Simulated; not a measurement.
# Simulated STM of V monolayer on Cr(110), started antiferromagnetic, part 2 of 3

Wanted: filled- and empty-state images of V monolayer on Cr(110), started antiferromagnetic.

Plane-wave DFT, PBE, built-in PAW (the session's first sound run).

So far, work function, upper face (eV): step 2 (relaxation) 4.89.

## Step 3: Images and spectra

This step: plane-wave DFT, PBE, built-in PAW; Tersoff-Hamann images.

In the Tersoff-Hamann model the current follows the density of the states between the Fermi level and the bias, at the tip's place. That density is a faint tail, so the mesh is dense, empty bands are added and converged tightly, and narrow windows give the spectrum.

input.yaml

```yaml
crystal:
  lattice:
    - [4.0729350596, 0.0, 0.0]
    - [0.0, 2.88, 0.0]
    - [0.0, 0.0, 25.1458701193]
  atoms:
    - { symbol: Cr, position: [0.0, 0.0, 0.3380276745] }
    - { symbol: Cr, position: [0.5, 0.5, 0.3380276745] }
    - { symbol: Cr, position: [0.0, 0.5, 0.4190138373] }
    - { symbol: Cr, position: [0.5, 0.0, 0.4190138373] }
    - { symbol: Cr, position: [0.0, 0.0, 0.4990198948] }
    - { symbol: Cr, position: [0.5, 0.5, 0.4990198896] }
    - { symbol: Cr, position: [0.0, 0.5, 0.578648299] }
    - { symbol: Cr, position: [0.5, 0.0, 0.5786482824] }
    - { symbol: V, position: [0.0, 0.0, 0.6596689756], spin: 3.0 }
    - { symbol: V, position: [0.5, 0.5, 0.659668973], spin: -3.0 }
magnetization:
  spin_polarized: true
kpoints:
  mp_grid: { grid: [16, 20, 1] }
hamiltonian:
  xc: pbe
scf:
  occupations: { method: fermi_dirac, width: 0.05 }
  convergence: { dr2_threshold: 1.0e-09 }
  n_extra_bands: 22
efield:
  axis: 3
  dipole_correction: true
  ramp_position: 0.97
  ramp_width: 0.06
output:
  band_densities:
    - { e_range: [-0.3, 0] }
    - { e_range: [-1.0, 0] }
    - { e_range: [-2.0, 0] }
    - { e_range: [0, 0.3] }
    - { e_range: [0, 1.0] }
    - { e_range: [0, 2.0] }
    - { e_range: [-2.0, -1.8] }
    - { e_range: [-1.8, -1.6] }
    - { e_range: [-1.6, -1.4] }
    - { e_range: [-1.4, -1.2] }
    - { e_range: [-1.2, -1.0] }
    - { e_range: [-1.0, -0.8] }
    - { e_range: [-0.8, -0.6] }
    - { e_range: [-0.6, -0.4] }
    - { e_range: [-0.4, -0.2] }
    - { e_range: [-0.2, 0.0] }
    - { e_range: [0.0, 0.2] }
    - { e_range: [0.2, 0.4] }
    - { e_range: [0.4, 0.6] }
    - { e_range: [0.6, 0.8] }
    - { e_range: [0.8, 1.0] }
    - { e_range: [1.0, 1.2] }
    - { e_range: [1.2, 1.4] }
    - { e_range: [1.4, 1.6] }
    - { e_range: [1.6, 1.8] }
    - { e_range: [1.8, 2.0] }
  band_residual_tolerance: 0.0001
  dos: { projected: true, e_range: [-5, 4] }
  write_potential: true
  write_density: true
  volumetric_format: npy
```

Started as:

```console
dft run input.yaml --threads 4 --pin off --max-ram 6144MiB --backend cpu --events-out ev --progress --plain --runs-dir out
```

Numbers of over 12 decimals in the logs are rounded to 6 here.

The log of the run:

```text
[...]
Crystal: 10 atoms, lattice volume = 294.962 Å³
Basis set: ecut = 420 eV, 5777 PW (Γ)
Bands: 91, of which v1, the nominal top of the filled ones, is band 69 counted from 1 (68 counted from 0)
Symmetry: 4 space group operations
k-points: 99 of 320
[...]
Starting moments: Σ|m| = 6 μB on 2 of 10 sites
[...]
SCF iter   1: F=—  HF=-32863.098696 eV  |F-HF|=—  |Δ(HF+E_count)|=         —  Δρ=9.10e-2 (↑9.10e-2 ↓9.10e-2)  dr2=1.00e2  dr2_m=8.84e0  M=0.001 μB ∫|m|=0.966 μB  β_m=0.30  ethr=3.10e-3  p=0.000 e·Å  D=4.21e-7 V/Å  ΔV_dip=-0.00 eV  dr2_dipole=2.28e1  V_vac-E_F(+/−)=7.11/7.11 eV  ⟨swp⟩=8.3  Hψ=81350  notcnv=0  defer=83
[...]
SCF iter  29: F=-32842.665280 eV  HF=-32842.665280 eV  |F-HF|=1.02e-9  |Δ(HF+E_count)|=  1.38e-10  Δρ=1.86e-7 (↑1.86e-7 ↓1.45e-7)  dr2=8.89e-10  dr2_m=6.69e-12  M=0.000 μB ∫|m|=9.685 μB  ethr=1.00e-12  p=-0.003 e·Å  D=-1.65e-3 V/Å  ΔV_dip=0.04 eV  dr2_dipole=2.63e-10  V_vac-E_F(+/−)=4.91/4.86 eV  ⟨swp⟩=13.3  Hψ=68894  notcnv=0
SCF 1 converged in 29 iterations: F = -32842.665280 eV  dr2 = 8.89e-10
[...]
Starting moments: Σ|m| = 20.36 μB on 10 of 10 sites
SCF iter   1: F=—  HF=-32864.098137 eV  |F-HF|=—  |Δ(HF+E_count)|=         —  Δρ=1.15e-1 (↑1.15e-1 ↓9.31e-2)  dr2=9.95e1  dr2_m=1.64e1  M=0.128 μB ∫|m|=5.960 μB  β_m=0.31  ethr=3.10e-3  p=0.000 e·Å  D=4.21e-7 V/Å  ΔV_dip=-0.00 eV  dr2_dipole=2.36e1  V_vac-E_F(+/−)=7.11/7.11 eV  ⟨swp⟩=8.6  Hψ=82150  notcnv=0  defer=30
[...]
efield: sawtooth ramp at fractional position 0.9700 (kept from the solve that this one continues, or follows in the run), width 0.0600; the density the first Hamiltonian is built on has a dipole p = 0.000 e·Å; the dipole correction subtracts the counter field D = 4.21e-7 V/Å, which shifts the + side's vacuum level by -0.00 eV against the − side's; the planar-averaged density in the ramp window peaks in size at 4.2e-6 e/Å³
[...]
SCF iter   2: F=—  HF=-32843.969894 eV  |F-HF|=—  |Δ(HF+E_count)|=    2.01e1  Δρ=5.43e-2 (↑5.43e-2 ↓5.03e-2)  dr2=1.76e1  dr2_m=6.32e0  M=0.102 μB ∫|m|=7.671 μB  β_m=0.39  ethr=3.10e-3  p=-0.003 e·Å  D=-1.65e-3 V/Å  ΔV_dip=0.04 eV  dr2_dipole=6.70e0  V_vac-E_F(+/−)=6.36/6.32 eV  ⟨swp⟩=3.3  Hψ=45830  notcnv=0  defer=1402
[...]
SCF iter   4: F=—  HF=-32842.641646 eV  |F-HF|=—  |Δ(HF+E_count)|=   1.67e-1  Δρ=9.06e-3 (↑9.01e-3 ↓9.06e-3)  dr2=1.20e-1  dr2_m=2.10e-1  M=-0.020 μB ∫|m|=8.406 μB  β_m=0.76  ethr=1.01e-3  p=-0.002 e·Å  D=-1.45e-3 V/Å  ΔV_dip=0.04 eV  dr2_dipole=4.12e-2  V_vac-E_F(+/−)=5.07/5.04 eV  ⟨swp⟩=4.7  Hψ=32911  notcnv=0  defer=1002
[...]
solved again in the potential of the output density, not every published eigenvalue holds within its bar: in spin ↑, 2833 eigenvalues moved, the lowest at band 0; the one that moved furthest (k=98, band 0), published at -67.420 eV, moved by 0.00027 eV, against a bar of 0.00014 eV; in spin ↓, 2786 eigenvalues moved, the lowest at band 0; the one that moved furthest (k=98, band 7), published at -65.422 eV, moved by 0.0 [...]
[...]
NSCF: frozen V_eff on 99 k-points
[...]
SCF converged after 29 iterations
Magnetization: 0.0000 μB (69.0000 up, 69.0000 down)
Absolute magnetization: 9.6848 μB (∫|ρ↑−ρ↓|, with the PAW one-centre terms)
[...]
Per-site moments (μB) at R_I (Å): [(-1.856548, 1.028838), (1.856548, 1.028838), (1.123516, 1.020554), (-1.123516, 1.020554), (-0.853756, 1.017371), (0.853755, 1.017371), (0.559752, 1.017371), (-0.559752, 1.017371), (-0.052147, 1.028838), (0.052147, 1.028838)]
Free energy (F): -32842.665280 eV
[...]
Internal energy: -32842.601984 eV  (E = F + TS)
E sigma→0 (E₀):  -32842.633632 eV
Entropy (-TS):   -0.063296 eV (-6.330 meV/atom)
Fermi energy:    4.851156 eV
Dipole field:    D = -0.001636 V/Å  (p = -0.002666 e·Å, saw-weighted, corrected)
Work function:   Φ+ = 4.9054 eV   Φ− = 4.8643 eV
[...]
--- Band table (eV; the first three rows and the last of 198) ---
  k-point 0 ↑: bands = [... 65 lower, 4.2822, 4.5020, 4.8811, 5.2045, 5.4276, 5.6234, 5.6883, 5.7378, ... 18 higher]
  k-point 1 ↑: bands = [... 65 lower, 4.3319, 4.4570, 4.8316, 5.1896, 5.4126, 5.6007, 5.7152, 5.7406, ... 18 higher]
  k-point 2 ↑: bands = [... 65 lower, 4.2829, 4.4495, 4.7221, 5.1666, 5.3582, 5.3620, 5.7697, 5.8740, ... 18 higher]
  k-point 98 ↓: bands = [... 65 lower, 4.9081, 5.3145, 5.5366, 5.8398, 5.8731, 5.8807, 6.0173, 6.0255, ... 18 higher]
--- Band densities, each state counted as filled ---
  window                                       electrons  max residual (eV)  cut levels
  e_range: [-0.3, 0]                 1.250000 + 1.250000             3.8e-6           0
  e_range: [-1, 0]                   5.684375 + 5.684375             3.8e-6           0
  e_range: [-2, 0]                 14.759375 + 14.759375             3.8e-6           0
  e_range: [0, 0.3]                  1.159375 + 1.159375             1.5e-5           0
  e_range: [0, 1]                    6.325000 + 6.325000             4.8e-5           0
  e_range: [0, 2]                  17.403125 + 17.403125             4.4e-6           0
  e_range: [-2, -1.8]                1.843750 + 1.843750             3.1e-6           0
  e_range: [-1.8, -1.6]              1.746875 + 1.746875             3.0e-6           0
  e_range: [-1.6, -1.4]              1.628125 + 1.628125             2.9e-6           0
  e_range: [-1.4, -1.2]              1.959375 + 1.959375             2.9e-6           0
  e_range: [-1.2, -1]                1.896875 + 1.896875             3.1e-6           0
  e_range: [-1, -0.8]                1.425000 + 1.425000             2.8e-6           0
  e_range: [-0.8, -0.6]              1.287500 + 1.287500             2.7e-6           0
  e_range: [-0.6, -0.4]              1.059375 + 1.059375             3.0e-6           0
  e_range: [-0.4, -0.2]              1.090625 + 1.090625             3.1e-6           0
  e_range: [-0.2, 0]                 0.821875 + 0.821875             3.8e-6           0
  e_range: [0, 0.2]                  0.703125 + 0.703125             1.5e-5           0
  e_range: [0.2, 0.4]                1.106250 + 1.106250             1.5e-5           0
  e_range: [0.4, 0.6]                1.034375 + 1.034375             3.5e-5           0
  e_range: [0.6, 0.8]                1.459375 + 1.459375             4.8e-5           0
  e_range: [0.8, 1]                  2.021875 + 2.021875             4.0e-5           0
  e_range: [1, 1.2]                  2.568750 + 2.568750             3.2e-5           0
  e_range: [1.2, 1.4]                2.568750 + 2.568750             3.5e-5           0
  e_range: [1.4, 1.6]                2.168750 + 2.168750             3.6e-5           0
  e_range: [1.6, 1.8]                1.853125 + 1.853125             2.2e-5           0
  e_range: [1.8, 2]                  1.918750 + 1.918750             3.3e-6           0
```

Wall time 13 min (4 threads of Arm Neoverse V2, shared host); peak memory 5 GiB.

In the SCF lines HF is the Harris–Foulkes energy and dr2 the Hartree energy of the density residual, in eV; the loop may stop once dr2 is under the threshold and the program's other checks hold. Hψ counts applications of the Hamiltonian.

Numbers from this step:

```
energy at zero smearing        : -32842.6336 eV
work function, upper face      : 4.905 eV
work function, lower face      : 4.864 eV
dipole along the normal        : -0.002666 e·Å
decay constant at -0.3 V       : 1.122 Å⁻¹
decay constant at -1 V         : 1.176 Å⁻¹
decay constant at -2 V         : 1.192 Å⁻¹
decay constant at +0.3 V       : 1.118 Å⁻¹
decay constant at +1 V         : 1.106 Å⁻¹
decay constant at +2 V         : 1.101 Å⁻¹
step between the vacuum levels : 0.04113 eV
```

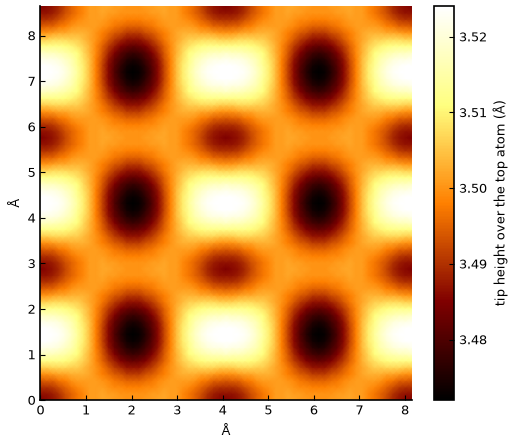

Tip height over the top atom over a1 and a2. Constant current at the density 9.459e-05 e/Å^3, sample bias +0.3 V, tip polarisation 0.4 along the up spin. The cell is repeated, with its origin at the lower left corner.

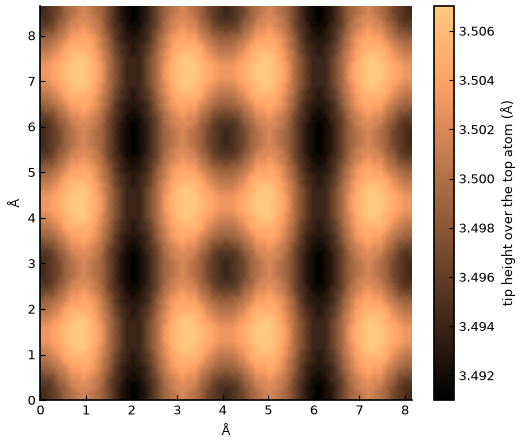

Tip height over the top atom over a1 and a2. Constant current at the density 3.294e-04 e/Å^3, sample bias +1 V, tip polarisation 0.4 along the up spin. The cell is repeated, with its origin at the lower left corner.

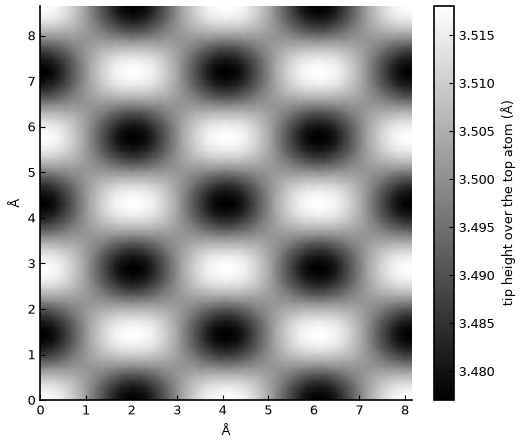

Tip height over the top atom over a1 and a2. Constant current at the density 6.024e-04 e/Å^3, sample bias +2 V. The cell is repeated, with its origin at the lower left corner.

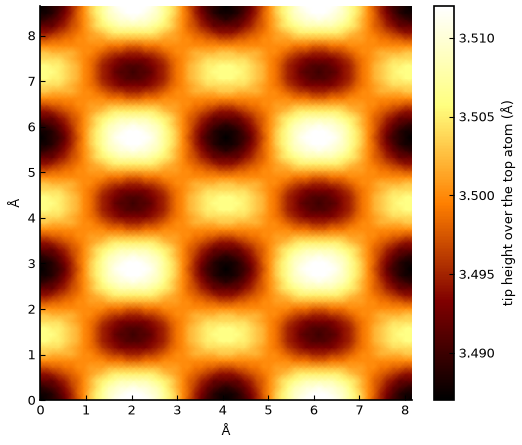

Tip height over the top atom over a1 and a2. Constant current at the density 4.683e-04 e/Å^3, sample bias -1 V, tip polarisation 0.4 along the up spin. The cell is repeated, with its origin at the lower left corner.

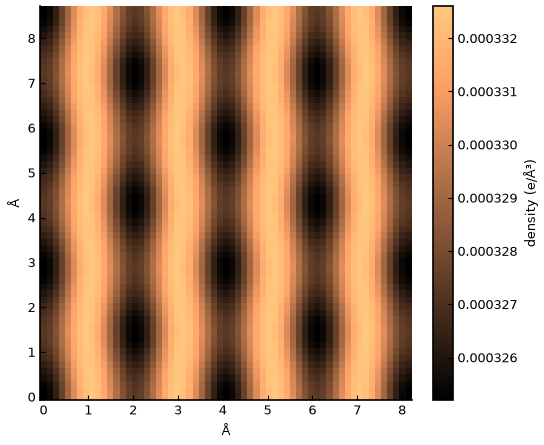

Density over a1 and a2. Constant height 3.5 Å over the top atom, sample bias +1 V. The cell is repeated, with its origin at the lower left corner.

The local density of states 4 A over the top atom by energy, zero at the Fermi level; values in e/(Å³ eV):

```tsv
energy (eV)	mean over the cell	over the first top atom	over the second top atom	over V (atom 9)	over Cr (atom 7)
-1.90	4.5e-6	4.1e-6	4.1e-6	4.1e-6	4.9e-6
-1.70	7.1e-6	6.4e-6	6.4e-6	6.4e-6	7.7e-6
-1.50	1.0e-5	9.9e-6	9.9e-6	9.9e-6	1.1e-5
-1.30	1.3e-5	1.2e-5	1.2e-5	1.2e-5	1.3e-5
-1.10	3.2e-5	3.1e-5	3.1e-5	3.1e-5	3.3e-5
-0.90	6.9e-5	6.7e-5	6.7e-5	6.7e-5	7.0e-5
-0.70	1.2e-4	1.2e-4	1.2e-4	1.2e-4	1.2e-4
-0.50	2.2e-4	2.2e-4	2.2e-4	2.2e-4	2.2e-4
-0.30	1.3e-4	1.2e-4	1.2e-4	1.2e-4	1.3e-4
-0.10	1.9e-4	1.9e-4	1.9e-4	1.9e-4	1.9e-4
0.10	1.1e-4	1.1e-4	1.1e-4	1.1e-4	1.1e-4
0.30	1.4e-4	1.4e-4	1.4e-4	1.4e-4	1.4e-4
0.50	9.0e-5	8.9e-5	8.9e-5	8.9e-5	9.0e-5
0.70	9.2e-5	9.1e-5	9.1e-5	9.1e-5	9.1e-5
0.90	1.2e-4	1.2e-4	1.2e-4	1.2e-4	1.2e-4
1.10	1.3e-4	1.3e-4	1.3e-4	1.3e-4	1.3e-4
1.30	7.9e-5	8.3e-5	8.3e-5	8.3e-5	7.5e-5
1.50	1.1e-4	1.1e-4	1.1e-4	1.1e-4	1.0e-4
1.70	7.9e-5	8.5e-5	8.5e-5	8.5e-5	7.3e-5
1.90	6.6e-5	7.5e-5	7.5e-5	7.5e-5	5.7e-5
```

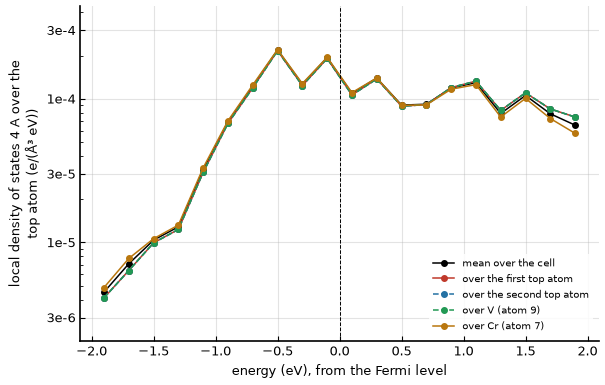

Local density of states 4 A over the top atom, plotted against energy.

Table of spin polarisation of the vacuum states at 4 A by energy, zero at the Fermi level:

```tsv
energy (eV)	mean over the cell	over the first top atom	over the second top atom	over V (atom 9)	over Cr (atom 7)
-1.90	-1.0e-7	-0.251	0.251	-0.251	-0.159
-1.70	-9.8e-8	0.0903	-0.0903	0.0903	-0.106
-1.50	-5.7e-7	0.120	-0.120	0.120	0.148
-1.30	2.1e-7	-0.137	0.137	-0.137	-0.137
-1.10	-1.9e-7	0.0160	-0.0160	0.0160	0.0252
-0.90	2.9e-7	0.0146	-0.0146	0.0146	0.0198
-0.70	1.9e-7	-0.0499	0.0499	-0.0499	-0.0361
-0.50	-1.7e-7	-0.00131	0.00131	-0.00131	-0.0193
-0.30	7.8e-7	0.00663	-0.00663	0.00663	-0.0235
-0.10	5.1e-9	-0.00123	0.00123	-0.00123	-9.9e-5
0.10	-4.7e-7	0.0280	-0.0280	0.0280	0.0354
0.30	-1.8e-7	0.0451	-0.0451	0.0451	0.127
0.50	6.8e-7	-0.0949	0.0949	-0.0949	-0.0285
0.70	-8.8e-7	-0.0316	0.0316	-0.0316	-0.0193
0.90	-1.8e-7	0.0258	-0.0258	0.0258	-0.0467
1.10	4.6e-7	0.0451	-0.0451	0.0451	-0.0187
1.30	8.4e-7	-0.00300	0.00300	-0.00300	-0.00557
1.50	-1.1e-7	-0.0757	0.0757	-0.0757	-0.0761
1.70	3.5e-7	-0.0644	0.0644	-0.0644	-0.0270
1.90	-5.6e-7	-0.00335	0.00335	-0.00335	-0.0641
```

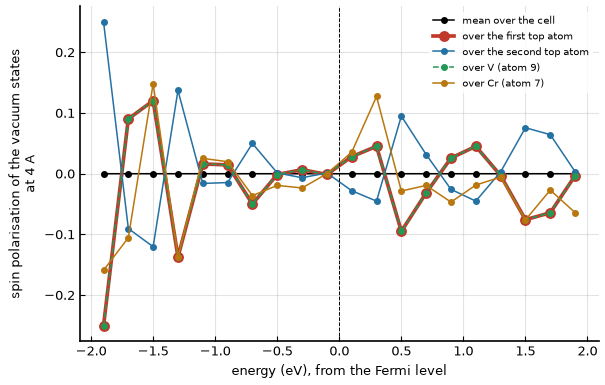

Spin polarisation of the vacuum states at 4 A, plotted against energy.

States from -2 to 0 eV. The planar mean of the window's density by height over the top atom:

```tsv
height over the top atom (Å)	planar mean of the window's density (e/Å³)
1.50	0.0400
1.75	0.0252
2.00	0.0152
2.25	0.00897
2.50	0.00517
2.75	0.00294
3.00	0.00166
3.25	9.3e-4
3.50	5.2e-4
3.75	2.9e-4
4.00	1.6e-4
4.25	8.7e-5
4.50	4.8e-5
4.75	2.6e-5
5.00	1.4e-5
5.25	7.7e-6
5.50	4.2e-6
5.75	2.2e-6
6.00	1.2e-6
6.25	6.6e-7
6.50	3.5e-7
6.75	1.9e-7
7.00	1.0e-7
```

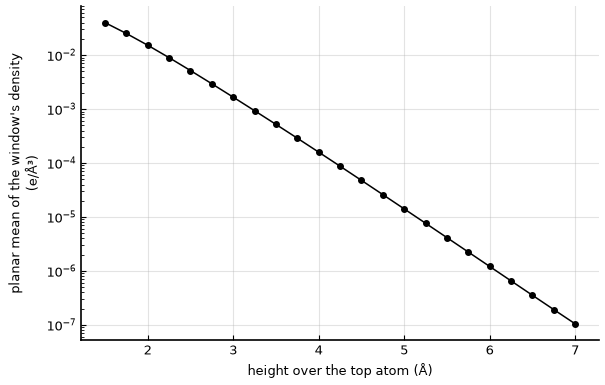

Planar mean of the window's density against height over the top atom.

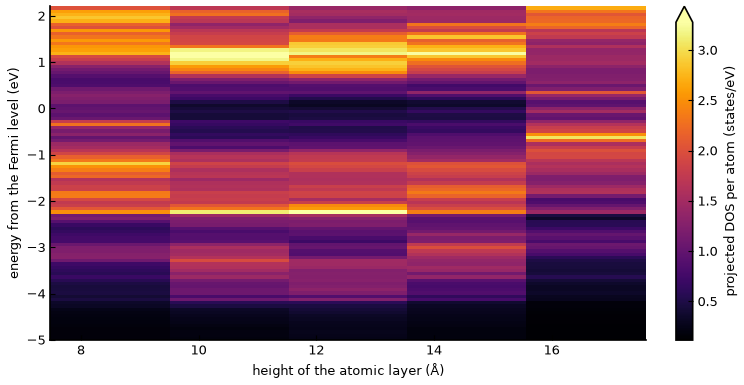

Projected DOS per atom over height of the atomic layer and energy from the Fermi level. Layers: Cr2 Cr2 Cr2 Cr2 V2 from below.

Site moment by atom:

```tsv
atom	site moment (μB)
Cr1	-1.86
Cr2	1.86
Cr3	1.12
Cr4	-1.12
Cr5	-0.85
Cr6	0.85
Cr7	0.56
Cr8	-0.56
V9	-0.05
V10	0.05
```

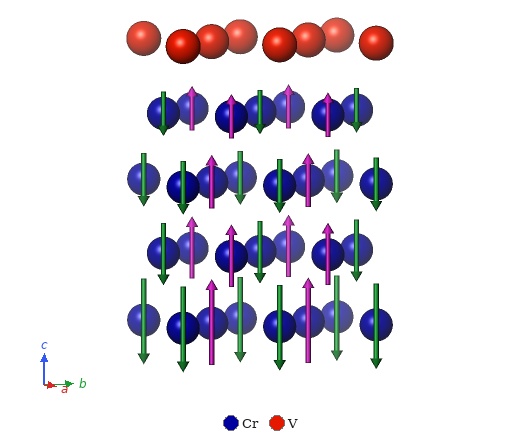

Site moment as arrows, the longest 1.86 μB. Up and down stand for the sign. Arrows give size and sign along the axis of quantisation, drawn up and down the page. Each arrow also spans its atom, so small moments look longer than they are. The two directions have two colours. 1×2×1 cells are drawn. Some periodic images of atoms are drawn too.

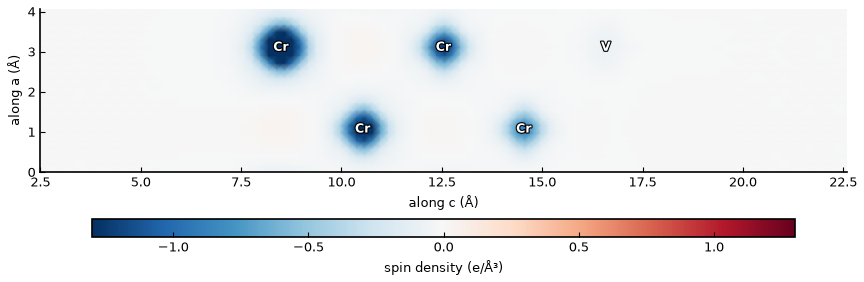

Spin density in the ca plane at fractional y = 0.000, with atoms of Cr and V within 0.2 Å of it. The map starts off the cell's origin, so that atoms lie inside it. The far vacuum is left out of the map.

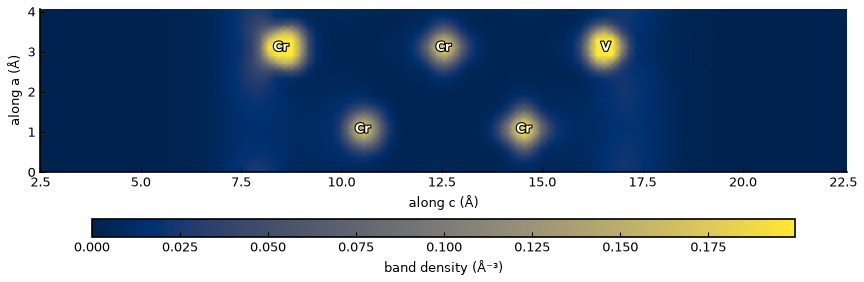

Band density in the ca plane at fractional y = 0.000, with atoms of Cr and V within 0.2 Å of it. The map starts off the cell's origin, so that atoms lie inside it. The far vacuum is left out of the map.

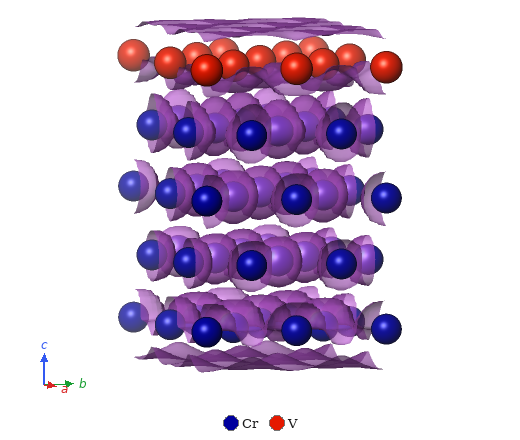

Surface of band density = 0.015 Å⁻³, which holds about 70 % of the integral of its size. 2×2×1 cells are drawn.

(Part 2 of 3 ends here.)

[Logs are printed without paths, hosts, clocks, repeated set-up lines and the standing remarks that a program may print on its own settings, such as how far it seeks lower states.]

[Hosts, paths, dates, database ids (printed as entryN), source tags and the programs' standing remarks are cut or masked in the printed files.]
